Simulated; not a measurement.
**Hf2TiB2: one candidate of a structure search**

Where does this trial cell of Hf2TiB2 go when cell and atoms are let free?

Computed with an electronic-structure code (DFT PBE, scalar-relativistic, plane waves, PAW, unless a step's input says otherwise).

## (1) The starting structure

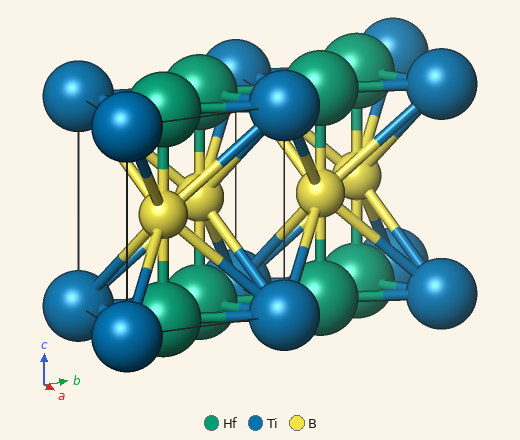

The starting structure, seen slightly off an axis (hafnium teal, titanium blue, boron yellow). 1×2×1 cells are drawn. Atoms on the faces are drawn again on the opposite ones.

As a file:

```cif
data_structure
_symmetry_space_group_name_H-M 'P 1'
_symmetry_Int_Tables_number 1
_cell_length_a 3.8138
_cell_length_b 3.8138
_cell_length_c 3.7574
_cell_angle_alpha 90.000
_cell_angle_beta 90.000
_cell_angle_gamma 120.000
_cell_volume 47.33
loop_
_atom_site_label
_atom_site_type_symbol
_atom_site_fract_x
_atom_site_fract_y
_atom_site_fract_z
_atom_site_occupancy
Hf1 Hf 0.33333 0.66667 0.00000 1
Hf2 Hf 0.66667 0.33333 0.00000 1
Ti1 Ti 0.00000 0.00000 0.00000 1
B1 B 0.33333 0.66667 0.50000 1
B2 B 0.66667 0.33333 0.50000 1
```

Recipe of the guess: random cell by space group and Wyckoff sites (P6/mmm, No. 191). The dimensions are guesses.

## (2) The guess as it stands, on a coarse mesh

Contents of input.yaml:

```yaml
crystal:
  lattice:
    - [3.81376055, 0.0, 0.0]
    - [-1.90688028, 3.30281352, 0.0]
    - [0.0, 0.0, 3.75739288]
  atoms:
    - { symbol: Hf, position: [0.33333333, 0.66666667, 0.0] }
    - { symbol: Hf, position: [0.66666667, 0.33333333, 0.0] }
    - { symbol: Ti, position: [0.0, 0.0, 0.0] }
    - { symbol: B, position: [0.33333333, 0.66666667, 0.5] }
    - { symbol: B, position: [0.66666667, 0.33333333, 0.5] }
basis:
  ecutwfc: 420
kpoints:
  mp_grid: { grid: [6, 6, 4] }
hamiltonian:
  xc: pbe
scf:
  occupations: { method: gaussian, width: 0.1 }
  lower_state_search: "off"
output:
  forces: true
  stress: true
  eigenvalues: true
```

Launch:

```sh
> dft run input.yaml --threads 1 --pin off --max-ram 2560MiB --backend cpu --events-out ev --progress --plain --runs-dir out
```

Standard output (excerpt; [...] marks lines left out):

```text
Warning: RAYON_NUM_THREADS=1 ignored (pool sized by the plan → 1); use --threads N
[...]
Pseudopotentials: kind: paw
Pseudopotential: Hf, paw, valence charge 26, recommended cutoff 420 eV (normal), Hf.paw
Pseudopotential: Ti, paw, valence charge 12, recommended cutoff 420 eV (normal), Ti.paw
Pseudopotential: B, paw, valence charge 3, recommended cutoff 420 eV (normal), B.paw
Functional definition: PBE
[...]
Crystal: 5 atoms, lattice volume = 47.329 Å³
Basis set: ecut = 420 eV, 901 PW (Γ), exchange–correlation on 54×54×54 points (8 copies of the dense FFT grid, shifted against one another)
Bands: 42, of which v1, the nominal top of the filled ones, is band 35 counted from 1 (34 counted from 0)
Symmetry: 24 space group operations
[...]
SCF converged after 9 iterations
Free energy (F): -34228.351376 eV
[...]
E sigma→0 (E₀):  -34228.341198 eV
Entropy (-TS):   -0.020355 eV (-4.071 meV/atom)
Fermi energy:    27.205768 eV
[...]
--- Forces (eV/Å), atoms counted from 1 ---
  atom   1  Hf    -0.00000000     0.00000000     0.00000000
  atom   2  Hf     0.00000000    -0.00000000     0.00000000
  atom   3  Ti     0.00000000     0.00000000     0.00000000
  atom   4  B     -0.00000000     0.00000000     0.00000000
  atom   5  B      0.00000000    -0.00000000     0.00000000
[...]
--- Stress (GPa, compression-positive) ---
      215.081110      -0.000000       0.000000
       -0.000000     215.081110       0.000000
        0.000000       0.000000     185.788661
  P = ⅓ Tr σ = 205.3170 GPa (2053.170 kbar)
--- Band table (eV; the first three rows and the last of 21) ---
[...]
```

Wall time 2.4 s (1 thread of Intel Xeon Platinum 8488C (Sapphire Rapids), shared host); peak memory 0.42 GiB.

The probe gives pressure 205.3 GPa, largest force 0.00 eV/Å, gap on this mesh none (metal). A guess like this is first relaxed loosely on the coarse mesh.

[end of part 1 of 3]
